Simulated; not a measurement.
# Run report: C5H9Cl, geometry relaxation (part 1 of 2)

C5H9Cl, computed with RKS B3LYP/STO-3G.

It belongs to a series of runs on one base structure; here: end point A relaxed. Figures and captions count atoms from 1; the log counts them from 0 in places.

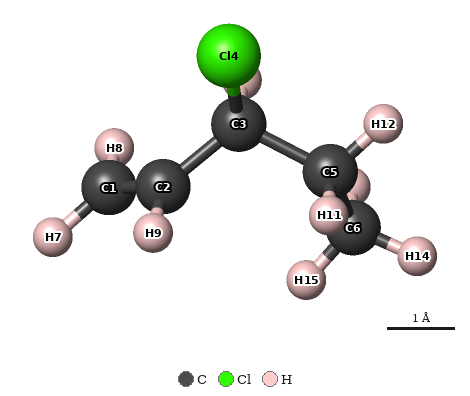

**Figure 1.** The input geometry (ball-and-stick view, seen at a tilt; atoms are numbered from 1 in the order of the input). Bond lengths as drawn: C–C 1.33 to 1.56 Å, C–Cl 1.74 Å and C–H 1.03 to 1.13 Å.

## Input
```yaml
crystal:
  periodic: [false, false, false]
  atoms:
    - { symbol: C, position_ang: [-1.8076, 0.2993, 1.318] }
    - { symbol: C, position_ang: [-1.3742, 0.2171, 0.0623] }
    - { symbol: C, position_ang: [-0.4181, -0.8319, -0.3813] }
    - { symbol: Cl, position_ang: [-1.1017, -1.828, -1.6271] }
    - { symbol: C, position_ang: [0.9146, -0.2535, -0.9524] }
    - { symbol: C, position_ang: [1.7176, 0.5416, 0.1019] }
    - { symbol: H, position_ang: [-2.5431, 1.1289, 1.5504] }
    - { symbol: H, position_ang: [-1.5253, -0.3117, 2.0999] }
    - { symbol: H, position_ang: [-1.7002, 0.9369, -0.6587] }
    - { symbol: H, position_ang: [-0.1486, -1.5094, 0.4849] }
    - { symbol: H, position_ang: [0.688, 0.4171, -1.7615] }
    - { symbol: H, position_ang: [1.5619, -1.05, -1.3031] }
    - { symbol: H, position_ang: [1.9005, -0.0781, 0.9518] }
    - { symbol: H, position_ang: [2.6379, 0.8762, -0.3142] }
    - { symbol: H, position_ang: [1.1764, 1.3948, 0.4586] }
basis:
  gaussian: { orbitals: STO-3G }
hamiltonian:
  xc: b3lyp
relax:
  f_tol: 0.015
  max_steps: 40
output:
  orbitals: {}
```

Hardware: 1 thread of Intel Xeon (Granite Rapids), 32 GiB of memory available, shared host.

Run as:
```bash
dft run input.yaml --threads 1 --pin off --max-ram 2048MiB --backend cpu --events-out ev --progress --plain --runs-dir out
```

## What the program printed
```
The last accepted step is kept in [file] (removed where the run ends without a failure and the disk answers)
Engine: dft, x86_64-unknown-linux-gnu
Functional definition: B3LYP
  parameter a0 = 0.2
  parameter ax = 0.72
  parameter ac = 0.81
  exchange = (1 - a0 - ax)*slater_x + ax*b88_x + a0*exact_x
  correlation = (1 - ac)*vwn_rpa_c + ac*lyp_c
635 factors; integrals over basis functions are off by at most 1.4e-5 eV
mean field evaluation 1: about -17652.2307 eV, gradient 1.6e1 eV
mean field evaluation 2: about -17652.0433 eV, gradient 1.9e1 eV
mean field evaluation 4: about -17653.0949 eV, gradient 1.2e0 eV
mean field evaluation 8: about -17653.0087 eV, gradient 8.3e-3 eV
mean field -17653.00867648 eV, -648.7361032217 hartree, gradient 4.1e-5 eV, S^2 0.000000; 0 other end points of the search recorded, 0 dependent functions left out
the calculation of the forces begins
reference -17653.00890061 eV, -648.7361114581 hartree; 28, 28 occupied and 15, 15 virtual orbitals, 635 factors
relax step   1: F+E_penalty+E_count = -17653.00867648 eV  Δ(F+E_penalty+E_count) = +0.000e0 eV  max|allowed force component| = 3.559e0 eV/Å  Δτ_max = 0.0000 Å  (21 SCF iters, accepted)
these checks for a lower state are left out or cut short: starts, cluster_reference, orbital_swaps, neighbouring_geometries, increment
635 factors; integrals over basis functions are off by at most 1.3e-5 eV
mean field evaluation 16: about -17653.5606 eV, gradient 2.2e-1 eV
mean field -17653.56087235 eV, -648.7563960456 hartree, gradient 5.6e-6 eV, S^2 0.000000; 0 other end points of the search recorded, 0 dependent functions left out
[... from here on the field's lines of each further geometry are left out, up to the last ...]
relax step   2: F+E_penalty+E_count = -17653.56087235 eV  Δ(F+E_penalty+E_count) = -5.522e-1 eV  max|allowed force component| = 1.286e0 eV/Å  Δτ_max = 0.1028 Å  (26 SCF iters, accepted)
relax step   3: F+E_penalty+E_count = -17653.58679028 eV  Δ(F+E_penalty+E_count) = -2.592e-2 eV  max|allowed force component| = 5.471e-1 eV/Å  Δτ_max = 0.1291 Å  (26 SCF iters, accepted)
relax step   4: F+E_penalty+E_count = -17653.54463038 eV  Δ(F+E_penalty+E_count) = +4.216e-2 eV  max|allowed force component| = 6.071e-1 eV/Å  Δτ_max = 0.2000 Å  (24 SCF iters, rejected (line search))
relax step   5: F+E_penalty+E_count = -17653.63380352 eV  Δ(F+E_penalty+E_count) = -4.701e-2 eV  max|allowed force component| = 3.164e-1 eV/Å  Δτ_max = 0.0967 Å  (24 SCF iters, accepted)
relax step   6: F+E_penalty+E_count = -17653.63631531 eV  Δ(F+E_penalty+E_count) = -2.512e-3 eV  max|allowed force component| = 1.838e-1 eV/Å  Δτ_max = 0.0270 Å  (24 SCF iters, accepted)
relax step   7: F+E_penalty+E_count = -17653.63884636 eV  Δ(F+E_penalty+E_count) = -2.531e-3 eV  max|allowed force component| = 3.697e-2 eV/Å  Δτ_max = 0.0197 Å  (25 SCF iters, accepted)
relax step   8: F+E_penalty+E_count = -17653.63954609 eV  Δ(F+E_penalty+E_count) = -6.997e-4 eV  max|allowed force component| = 2.186e-2 eV/Å  Δτ_max = 0.0124 Å  (25 SCF iters, accepted)
relax step   9: F+E_penalty+E_count = -17653.64020920 eV  Δ(F+E_penalty+E_count) = -6.631e-4 eV  max|allowed force component| = 4.090e-2 eV/Å  Δτ_max = 0.0301 Å  (25 SCF iters, accepted)
relax step  10: F+E_penalty+E_count = -17653.61441516 eV  Δ(F+E_penalty+E_count) = +2.579e-2 eV  max|allowed force component| = 1.195e0 eV/Å  Δτ_max = 0.0254 Å  (25 SCF iters, rejected (line search))
relax step  11: F+E_penalty+E_count = -17653.64052822 eV  Δ(F+E_penalty+E_count) = -3.190e-4 eV  max|allowed force component| = 1.365e-2 eV/Å  Δτ_max = 0.0124 Å  (25 SCF iters, accepted)
relax step  12: F+E_penalty+E_count = -17653.64097009 eV  Δ(F+E_penalty+E_count) = -4.419e-4 eV  max|allowed force component| = 3.570e-2 eV/Å  Δτ_max = 0.0617 Å  (24 SCF iters, accepted)
relax step  13: F+E_penalty+E_count = -17653.64103557 eV  Δ(F+E_penalty+E_count) = -6.548e-5 eV  max|allowed force component| = 2.485e-2 eV/Å  Δτ_max = 0.0051 Å  (21 SCF iters, accepted)
the calculation of the forces begins
reference -17653.64130737 eV, -648.7593519778 hartree; 28, 28 occupied and 15, 15 virtual orbitals, 635 factors
relax step  14: F+E_penalty+E_count = -17653.64107938 eV  Δ(F+E_penalty+E_count) = -4.381e-5 eV  max|allowed force component| = 1.434e-2 eV/Å  Δτ_max = 0.0027 Å  (17 SCF iters, accepted)
```

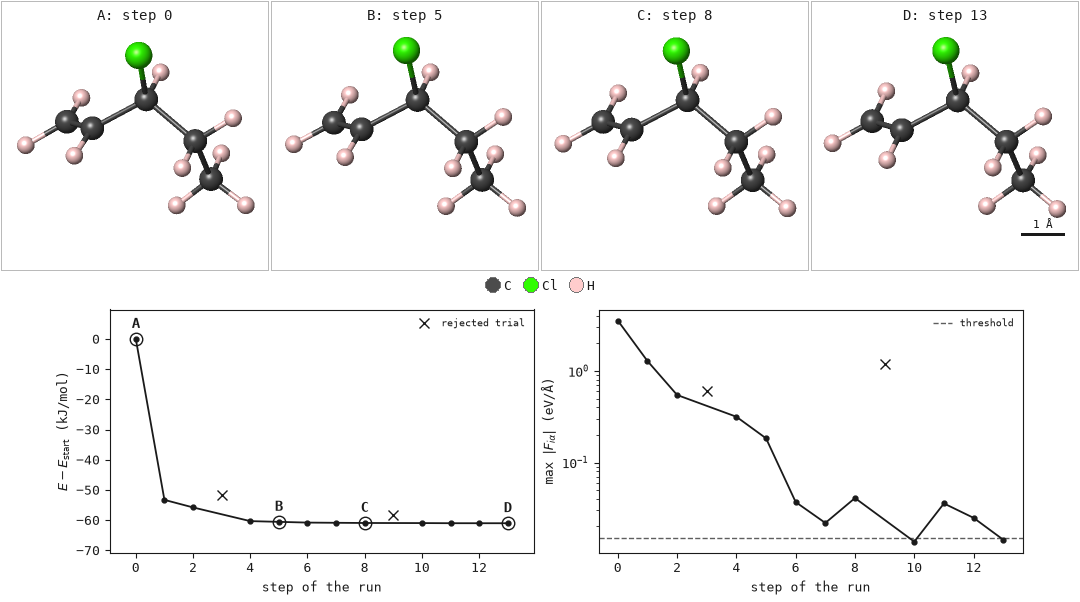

**Figure 2.** Frames of the relaxation (ball-and-stick view, seen at a tilt) above the curves, on which the letters mark them (the first geometry is step 0 here and step 1 in the log).

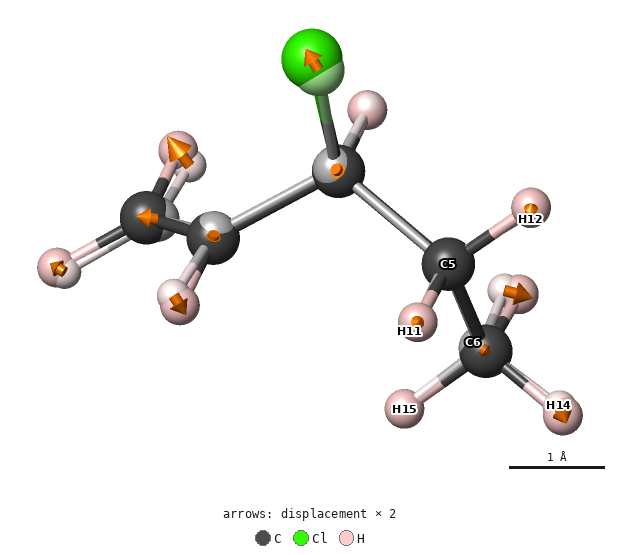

**Figure 3.** Start (faint) and end (solid) with the displacements as orange arrows, magnified 2 times (ball-and-stick view, seen at a tilt). The two geometries are laid on each other by the best rigid fit. The atom that moves furthest after the best rigid fit is H8 (0.20 Å). Largest moves by element: H 0.20 Å, Cl 0.13 Å, C 0.11 Å. Among the contacts that change: C3–Cl4 1.735 → 1.878 Å, C1–H8 1.032 → 1.098 Å, C2–C3 1.487 → 1.530 Å, C6–H14 1.064 → 1.101 Å. Among the angles that change: C2–C1–H7 116.8° → 121.7°, C2–C1–H8 126.1° → 121.9°, C5–C3–H10 107.4° → 110.6°. After 13 geometry steps the energy has fallen by 61.0 kJ/mol. Largest force component: 3.6 eV/Å at the start, 0.014 eV/Å at the end. The line search rejected the trial steps at points 3, 9 (counted from 0) and went back. (Atoms are counted from 1 in the order of the input.)

```
635 factors; integrals over basis functions are off by at most 1.2e-5 eV
mean field -17653.64107938 eV, -648.7593435993 hartree, gradient 8.1e-5 eV, S^2 0.000000; 1 other end points of the search recorded, 0 dependent functions left out
the calculation of the forces begins
reference -17653.64130737 eV, -648.7593519778 hartree; 28, 28 occupied and 15, 15 virtual orbitals, 635 factors
Total energy: -17653.64130737 eV, -648.7593519778 hartree
Atom 0 at    -1.918898     0.317230     1.312722 Å, force    -0.008885    -0.001885     0.013572 eV/Å
Atom 1 at    -1.364491     0.265226     0.096029 Å, force     0.003968    -0.004151    -0.014343 eV/Å
Atom 2 at    -0.370446    -0.815712    -0.331857 Å, force     0.002791     0.001802     0.003276 eV/Å
Atom 3 at    -1.199565    -1.915399    -1.609302 Å, force    -0.000325     0.001361    -0.000420 eV/Å
Atom 4 at     0.948118    -0.247340    -0.954534 Å, force    -0.001039    -0.000828    -0.003582 eV/Å
Atom 5 at     1.772520     0.557764     0.092650 Å, force     0.000258     0.000029     0.001891 eV/Å
Atom 6 at    -2.625365     1.109103     1.590898 Å, force     0.001649     0.000191    -0.000334 eV/Å
Atom 7 at    -1.690671    -0.426817     2.086649 Å, force     0.000262     0.001591    -0.001038 eV/Å
Atom 8 at    -1.607492     1.015599    -0.670454 Å, force     0.002048     0.000636     0.000985 eV/Å
Atom 9 at    -0.140852    -1.488640     0.517512 Å, force    -0.000144     0.001613     0.001516 eV/Å
Atom 10 at     0.689229     0.398990    -1.810698 Å, force     0.000077    -0.000577     0.000325 eV/Å
Atom 11 at     1.547903    -1.091248    -1.336524 Å, force     0.000164     0.001281    -0.000506 eV/Å
Atom 12 at     2.058221    -0.083888     0.940238 Å, force    -0.000479     0.000481    -0.000676 eV/Å
Atom 13 at     2.690441     0.947199    -0.373298 Å, force    -0.000718    -0.001212    -0.000111 eV/Å
Atom 14 at     1.189448     1.407233     0.479469 Å, force     0.000374    -0.000331    -0.000554 eV/Å
Dipole moment:     0.250891     0.341711     0.343949 e Å
```

## Trajectory as extended XYZ (Å, eV, eV/Å), 14 frames, from step=1 to step=14
```
15
Properties=species:S:1:pos:R:3:forces:R:3 step=1 energy=-17653.00868
C    -1.8076    0.2993    1.3180   -2.3188   3.5585  -1.8770
C    -1.3742    0.2171    0.0623   -0.2221  -0.0958   1.3471
C    -0.4181   -0.8319   -0.3813    3.0620   0.2562   2.6127
Cl   -1.1017   -1.8280   -1.6271   -1.9190  -2.4764  -2.8886
C     0.9146   -0.2535   -0.9524    0.3460   0.6084   1.1097
C     1.7176    0.5416    0.1019   -1.0476  -0.4542  -0.2187
H    -2.5431    1.1289    1.5504    0.9007  -1.0333   0.0601
H    -1.5253   -0.3117    2.0999    0.8895  -2.0457   2.2611
H    -1.7002    0.9369   -0.6587   -0.3807   0.7146  -1.0103
H    -0.1486   -1.5094    0.4849   -0.3581   0.5947  -0.5978
H     0.6880    0.4171   -1.7615   -0.2823   0.4842  -1.1144
H     1.5619   -1.0500   -1.3031    0.1092  -0.7050  -0.4500
H     1.9005   -0.0781    0.9518    0.5240  -0.8387   1.0872
H     2.6379    0.8762   -0.3142    1.4000   0.4071  -0.5565
H     1.1764    1.3948    0.4586   -0.7027   1.0254   0.2353
15
Properties=species:S:1:pos:R:3:forces:R:3 step=2 energy=-17653.56087
C    -1.8261    0.3283    1.3216   -0.3764   0.5108  -0.2258
C    -1.3673    0.2286    0.0683   -0.3896  -0.0320   0.2823
C    -0.3948   -0.8463   -0.3921    0.9446   0.7037   1.2860
Cl   -1.1754   -1.8977   -1.6439   -0.5723  -0.8346  -0.9961
C     0.9380   -0.2372   -0.9552   -0.0450  -0.1655  -0.0080
C     1.7311    0.5565    0.1239   -0.2597  -0.0821  -0.0892
H    -2.4974    1.1616    1.5850    0.0342  -0.2397   0.0722
H    -1.5938   -0.3794    2.1207    0.2452  -0.1002   0.0908
H    -1.7190    0.9289   -0.6981    0.1545   0.1833  -0.1186
H    -0.1492   -1.4943    0.4758   -0.0570  -0.0766  -0.1674
H     0.6950    0.4141   -1.8075    0.0150   0.1009  -0.1135
H     1.5524   -1.0711   -1.3281    0.1046  -0.0436  -0.0821
H     1.9549   -0.0787    0.9895    0.0670  -0.1140   0.1013
H     2.6732    0.9133   -0.3045    0.2165   0.0767  -0.0618
H     1.1564    1.4227    0.4740   -0.0815   0.1127   0.0297
15
Properties=species:S:1:pos:R:3:forces:R:3 step=3 energy=-17653.58679
C    -1.8632    0.3389    1.3217    0.2009  -0.2344   0.4081
C    -1.3874    0.2305    0.0749    0.2047   0.3223  -0.1909
C    -0.3866   -0.8451   -0.3718    0.2867   0.5091   0.2222
Cl   -1.1802   -1.9154   -1.6705   -0.1564  -0.1586  -0.1597
C     0.9427   -0.2479   -0.9613   -0.1173  -0.0828  -0.0477
C     1.7281    0.5475    0.1221    0.1237   0.0442   0.0089
H    -2.6120    1.1031    1.5736    0.2001   0.0544   0.1007
H    -1.5012   -0.3017    2.1575   -0.4471   0.1392  -0.5471
H    -1.6425    0.9938   -0.6876   -0.1969  -0.4714   0.0859
H    -0.1561   -1.5173    0.4757    0.0018  -0.0979   0.0152
H     0.6957    0.4100   -1.8155    0.0047  -0.0450   0.0955
H     1.5598   -1.0801   -1.3480   -0.0325   0.0590   0.0614
H     1.9770   -0.1007    0.9804   -0.0397   0.0808  -0.0942
H     2.6698    0.9307   -0.3076   -0.1014  -0.0214   0.0619
H     1.1339    1.4030    0.4859    0.0688  -0.0974  -0.0202
15
Properties=species:S:1:pos:R:3:forces:R:3 step=4 energy=-17653.54463 accepted=F
C    -1.9169    0.3416    1.2943    0.1934   0.6071   0.0746
C    -1.3782    0.2361    0.0776   -0.1409  -0.2886  -0.5553
C    -0.3560   -0.8347   -0.3066   -0.1291  -0.3878  -0.2233
Cl   -1.1570   -1.9268   -1.6216    0.0258   0.0084   0.0937
C     0.9350   -0.2214   -0.9421    0.0284  -0.1205  -0.3854
C     1.7932    0.5218    0.1213    0.0335  -0.0374   0.0156
H    -2.5708    1.1807    1.5697   -0.2085  -0.2376  -0.0942
H    -1.6186   -0.3308    2.0986    0.0374  -0.1713   0.2764
H    -1.6852    0.8627   -0.7839    0.1306   0.1166   0.4857
H    -0.1218   -1.5344    0.5236   -0.0326   0.2219   0.0171
H     0.5757    0.5136   -1.6935    0.3904  -0.2639  -0.0312
H     1.5034   -1.0314   -1.4577   -0.1698   0.4194   0.2452
H     2.0476   -0.1244    0.9798   -0.0356   0.0365  -0.1737
H     2.7234    0.9273   -0.3081   -0.0394  -0.1857  -0.1099
H     1.2043    1.3695    0.4780   -0.0835   0.2829   0.3647
```

Time and hardware: the B3LYP/STO-3G relaxation behind this (15 atoms in its input) took 28 s on one thread of Intel Xeon 6975P-C (Granite Rapids). The machine was shared, and the program was a development build.
